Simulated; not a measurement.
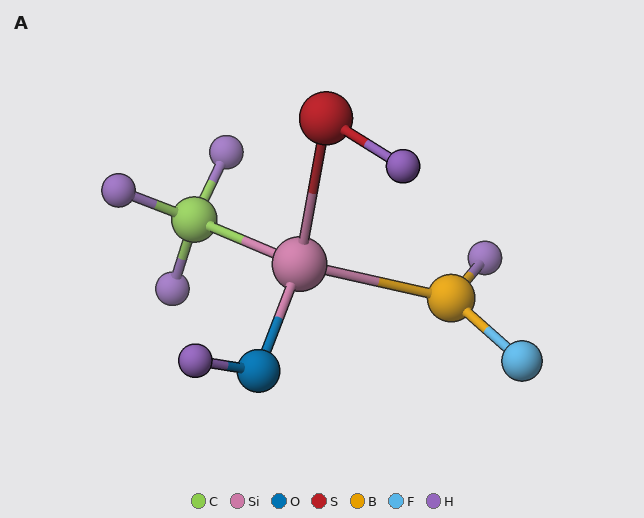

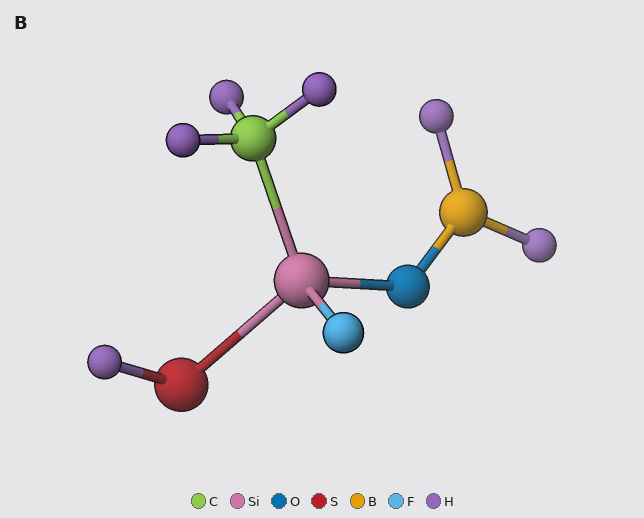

2 stationary structures of one formula. Geometries: PBE0-D4/def2-TZVP. Electronic energies: CCSD(T)/CBS (MP2 limit from def2-TZVPP and def2-QZVPP plus CCSD(T) − MP2), without zero-point energy. No frequency run is at hand to confirm each as a minimum. Each is one conformer, not always the lowest.

### Rank them by energy, lowest first.

B is lowest; A lies 1.831 eV above it. A is `C[Si@](O)(S)BF`, B is `BO[Si@](C)(F)S`.

Give E(B) − E(A) in eV at these levels too: B3LYP-D4/def2-TZVPP; B2PLYP (frozen core)/def2-TZVPP; r2SCAN-D4/def2-TZVPP; PBE0-D4/def2-TZVP; ωB97X-V/def2-TZVPP; PBE0-D4/def2-TZVPP; ωB97M-V/def2-TZVPP; RHF-CCSD(T) (frozen core)/def2-TZVPP.

| level | E(B) − E(A) (eV) |
| --- | --- |
| B3LYP-D4/def2-TZVPP | −1.793 |
| B2PLYP (frozen core)/def2-TZVPP | −1.835 |
| r2SCAN-D4/def2-TZVPP | −1.773 |
| PBE0-D4/def2-TZVP | −1.694 |
| ωB97X-V/def2-TZVPP | −1.783 |
| PBE0-D4/def2-TZVPP | −1.661 |
| ωB97M-V/def2-TZVPP | −1.838 |
| RHF-CCSD(T) (frozen core)/def2-TZVPP | −1.811 |

Cost: 16 of the runs behind this (inputs of 12 atoms) needed 1.6 to 32 s of wall time each (median 2.4 s), on one NVIDIA H100 GPU, with 2 threads of AMD EPYC 7R13. The hosts and some GPUs were shared, and the program was a development build.
